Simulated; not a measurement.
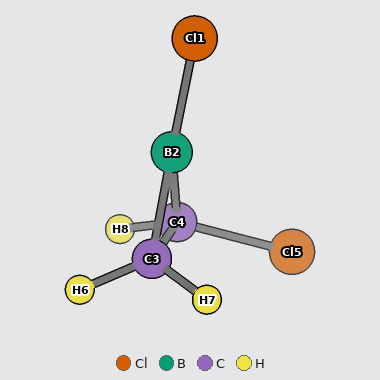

The system is C₂H₃BCl₂ (SMILES ClB1CC1Cl) with the probe H; the picture shows it without the atoms that are moved over the map. The probe is moved over a plane parallel to the molecule's main plane, 3.45 Å above it. First axis: x of the probe's H atom. Second axis: y of the probe's H atom. Nothing is relaxed (molecule and probe rigid). Grid: 11 × 11 points. Points are written as (first, second). Energies are in kcal/mol, from the lowest grid point. Method: UKS B3LYP-D4/def2-SVPD.

Range: x of the probe's H atom from −3.5 to 3.5 Å; y of the probe's H atom from −3.5 to 3.5 Å.

**What landscape does the calculation give?**

The lowest grid point is at (−0.7 Å, 0.0 Å) [nearest 1 H at 2.55 Å]. The bottom of the well lies between grid points, at about (−0.6 Å, −0.3 Å), about 0.014 kcal/mol lower on the interpolated surface. No other kind of well shows on this grid. The highest grid point, (−3.5 Å, 3.5 Å), lies 0.595 kcal/mol above the lowest. Fitted over the points near the minimum, the curvatures are about 0.0042 and 0.014 eV/Å² along the soft and the stiff direction.

```
y of the probe's H atom ↓, x of the probe's H atom →   −3.5   −2.8   −2.1   −1.4   −0.7    0.0    0.7    1.4    2.1    2.8    3.5
                                                 3.5  0.595  0.551  0.490  0.426  0.385  0.382  0.414  0.468  0.522  0.563  0.593
                                                 2.8  0.553  0.480  0.379  0.293  0.269  0.282  0.302  0.361  0.444  0.508  0.552
                                                 2.1  0.502  0.399  0.267  0.186  0.222  0.278  0.253  0.268  0.357  0.443  0.503
                                                 1.4  0.444  0.319  0.173  0.108  0.195  0.289  0.225  0.187  0.263  0.358  0.440
                                                 0.7  0.379  0.248  0.111  0.038  0.106  0.188  0.131  0.107  0.181  0.276  0.370
                                                 0.0  0.326  0.220  0.114  0.017  0.000  0.035  0.042  0.079  0.157  0.236  0.322
                                                −0.7  0.302  0.221  0.159  0.067  0.003  0.012  0.056  0.119  0.183  0.240  0.312
                                                −1.4  0.310  0.234  0.193  0.134  0.090  0.102  0.141  0.182  0.223  0.268  0.336
                                                −2.1  0.358  0.278  0.235  0.207  0.201  0.227  0.253  0.268  0.290  0.330  0.394
                                                −2.8  0.433  0.370  0.331  0.319  0.329  0.355  0.372  0.377  0.391  0.421  0.467
                                                −3.5  0.504  0.471  0.448  0.441  0.447  0.459  0.468  0.475  0.486  0.503  0.527
```

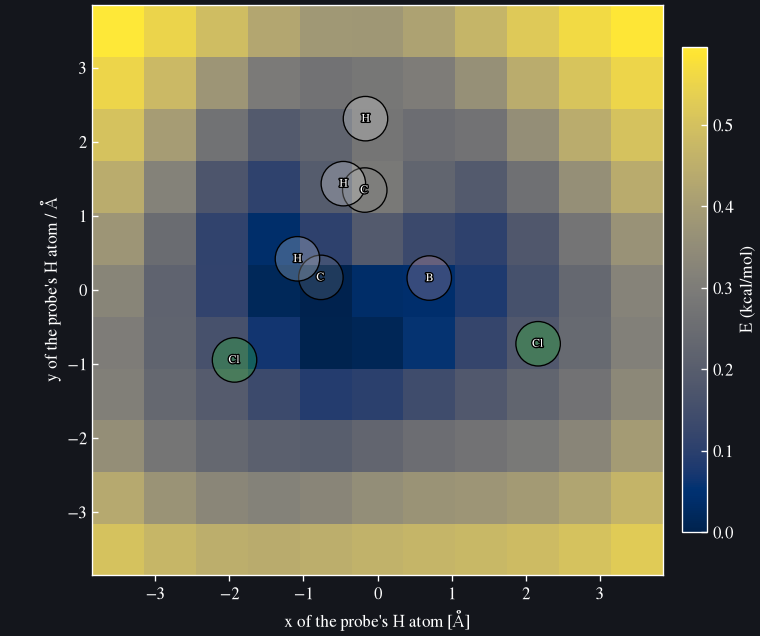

The picture shows one coloured cell a grid point, labelled circles for the molecule's atoms, projected on the plane.

The whole map (121 points run) took 30 min on 1 thread of Arm Neoverse V2 (shared host).
